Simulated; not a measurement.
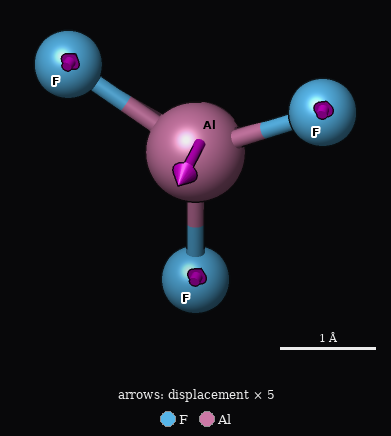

A relaxation of AlF3. The starting structure is drawn faded, the final one solid; purple arrows show the displacements, magnified 5 times. The two geometries are superimposed by the best rigid fit.

A ball-and-stick model, seen at a tilt.

All numbers below come from an electronic-structure code, RKS PBE0-D4/def2-TZVP. (force threshold 0.005 eV/Å; at most 200 steps)

Q: Which element moves most?

A: Aluminium: up to 0.15 Å, against 0.05 Å for fluorine.

Q: What did the optimiser do to the structure, and how much energy did it gain?

A: After 4 geometry steps the energy has fallen by 3.02 kcal/mol. The largest force component goes from 1.1 to 0.00016 eV/Å. The atom that moves furthest after the best rigid fit is the Al atom (0.15 Å). By element the largest moves are Al 0.15 Å, F 0.05 Å. Near-neighbour distances that change, for instance: Al–F 1.660 → 1.629 Å, Al–F 1.637 → 1.629 Å. Among the angles between lasting bonds that change: F–Al–F 117.9° → 120.0°. Cost: 3.6 s on 4 threads of Intel Xeon Platinum 8488C, on a shared host.
